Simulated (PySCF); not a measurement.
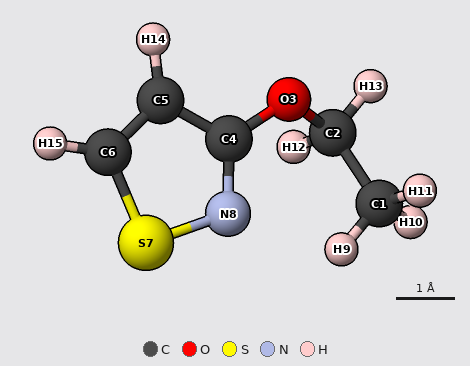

Fig. 1: The input geometry (ball-and-stick view, seen at a tilt; atoms are numbered from 1 in the order of the input).

## Run report: C5H7NOS, NMR shielding calculation

- system: C5H7NOS, SMILES CCOc1ccsn1
- method: GIAO PBE0/pcSseg-1 NMR shielding, non-relativistic, gas phase (PySCF 2.14.0)

The geometry comes from this level: GFN2-xTB, NEB image 2 of 0 to 8. It belongs to a series of runs on one base structure; here: NEB image 2 of 0 to 8. Figures and captions count atoms from 1; the log counts them from 0 in places.

### Input file
```
{"job": {"kind": "nmr", "xc": "PBE0", "basis": "pcSseg-1", "pop": false}, "charge": 0, "multiplicity": 1}
C     -2.172700     0.127500    -0.813400
C     -1.508600    -0.738300     0.246100
O     -0.479700    -0.115500     1.008600
C      0.663400     0.204700     0.385800
C      1.914200     0.074300     1.056500
C      2.922800     0.439400     0.224400
S      2.274400     0.927100    -1.287300
N      0.728400     0.642300    -0.846800
H     -1.441600     0.439700    -1.553500
H     -2.945500    -0.463700    -1.298600
H     -2.624300     1.008900    -0.366800
H     -1.089200    -1.636000    -0.226800
H     -2.236000    -1.041300     1.003600
H      2.008700    -0.289400     2.060500
H      3.981200     0.428200     0.385600
```

The first line tells a small driver script what to run in PySCF; the rest is the geometry in Å.

Hardware: 1 CPU thread, shared host.

Launched with:
```bash
OMP_NUM_THREADS=1 python <driver script> task.json out
```

### Log
```
coarse grid: 13544 points
cycle   1  E = -722.1909709368  dE =  1.464e+00  |g| = 5.808e-01  |ddm| = 3.718e+00
cycle   2  E = -722.1430822856  dE =  4.789e-02  |g| = 7.725e-01  |ddm| = 1.018e+00
cycle   3  E = -722.2568495752  dE = -1.138e-01  |g| = 1.082e-01  |ddm| = 6.458e-01
cycle   4  E = -722.2589748356  dE = -2.125e-03  |g| = 4.768e-02  |ddm| = 1.280e-01
cycle   5  E = -722.2595179591  dE = -5.431e-04  |g| = 1.218e-02  |ddm| = 5.075e-02
cycle   6  E = -722.2595497255  dE = -3.177e-05  |g| = 4.983e-03  |ddm| = 1.349e-02
cycle   7  E = -722.2595549442  dE = -5.219e-06  |g| = 1.358e-03  |ddm| = 4.310e-03
final grid: 127592 points
cycle   8  E = -722.3187604313  dE = -1.937e-05  |g| = 1.388e-02  |ddm| = 3.054e-02
cycle   9  E = -722.3187045681  dE =  5.586e-05  |g| = 2.195e-02  |ddm| = 2.490e-02
cycle  10  E = -722.3187975317  dE = -9.296e-05  |g| = 2.189e-03  |ddm| = 1.598e-02
cycle  11  E = -722.3187986147  dE = -1.083e-06  |g| = 5.139e-04  |ddm| = 2.165e-03
cycle  12  E = -722.3187986763  dE = -6.156e-08  |g| = 1.659e-04  |ddm| = 6.355e-04
cycle  13  E = -722.3187986825  dE = -6.224e-09  |g| = 3.206e-05  |ddm| = 1.528e-04
cycle  14  E = -722.3187986826  dE = -1.705e-10  |g| = 1.460e-05  |ddm| = 3.574e-05
```

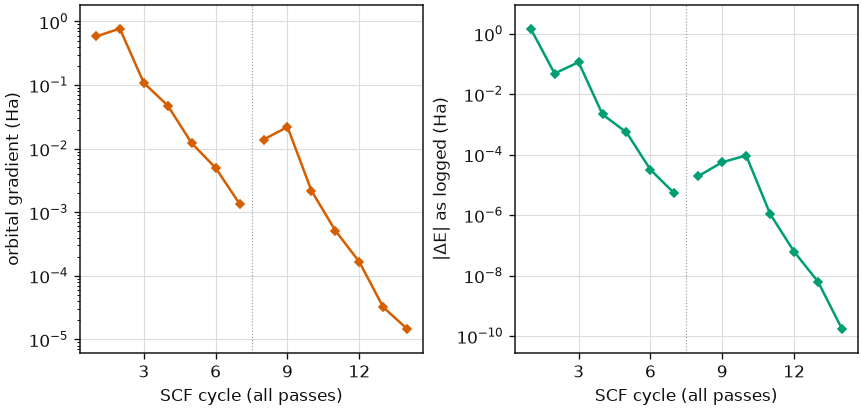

Fig. 2: Convergence of the self-consistent field: orbital gradient and size of the energy change against the SCF cycle. The dotted line marks the change from a coarse to the final integration grid. The first 7 cycles use a coarse grid, the final grid takes over at cycle 8, and the field converges after 14 cycles in all.

```
converged SCF energy = -722.3187986826

GIAO shielding tensors (ppm)
atom      isotropic    diamagn.    paramagn.     s11        s22        s33       span
  0 C      166.935     248.889     -81.953    150.330    166.666    183.811     33.481
  1 C      114.670     243.788    -129.118     78.037    100.194    165.779     87.743
  2 O      208.197     399.258    -191.061    102.121    234.380    288.091    185.970
  3 C        7.578     247.331    -239.753    -58.851     21.213     60.373    119.224
  4 C       67.543     253.471    -185.928     -6.764     59.310    150.084    156.848
  5 C       29.814     263.893    -234.079    -71.209     14.437    146.215    217.424
  6 S      165.893    1056.042    -890.148     14.978    225.103    257.600    242.622
  7 N      -10.649     328.105    -338.753   -240.059    -23.495    231.607    471.666
  8 H       27.711      30.381      -2.670     20.482     28.865     33.786     13.304
  9 H       30.827      28.218       2.609     26.932     27.737     37.813     10.881
 10 H       30.047      29.522       0.525     27.035     27.867     35.239      8.204
 11 H       27.467      30.763      -3.295     22.434     27.986     31.983      9.549
 12 H       27.306      29.349      -2.043     21.642     27.800     32.475     10.832
 13 H       24.975      31.725      -6.749     21.661     25.938     27.327      5.665
 14 H       23.429      30.289      -6.860     21.991     22.600     25.696      3.706
```

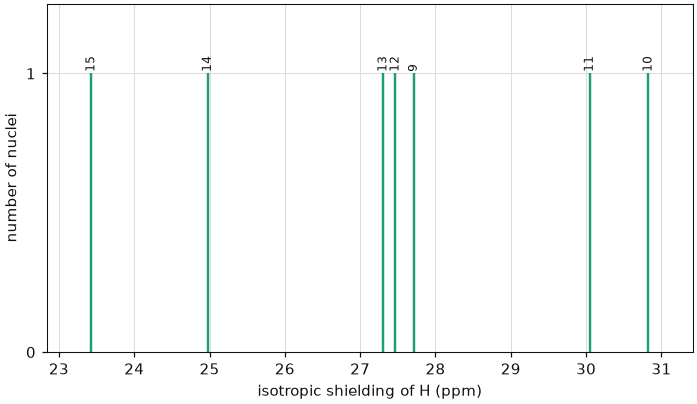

Fig. 3: Isotropic shieldings of the hydrogen nuclei in this fixed geometry, labelled by atom number; shielding grows to the right, so chemical shift grows to the left. The least shielded is H15 (23.4 ppm), the most shielded H10 (30.8 ppm).

### Results in brief

```tsv
quantity	value
outcome	converged
total energy	−722.318799 hartree
HOMO	−6.89 eV
LUMO	−0.77 eV
dipole moment	1.46 D
isotropic shielding, C	7.6 to 166.9 ppm
isotropic shielding, O	208.2 ppm
isotropic shielding, S	165.9 ppm
isotropic shielding, N	−10.6 ppm
isotropic shielding, H	23.4 to 30.8 ppm
wall time	31 s
peak memory	0.81 GiB
```

Hardware: one thread of Intel Xeon Platinum 8488C. The machine was shared with other jobs.
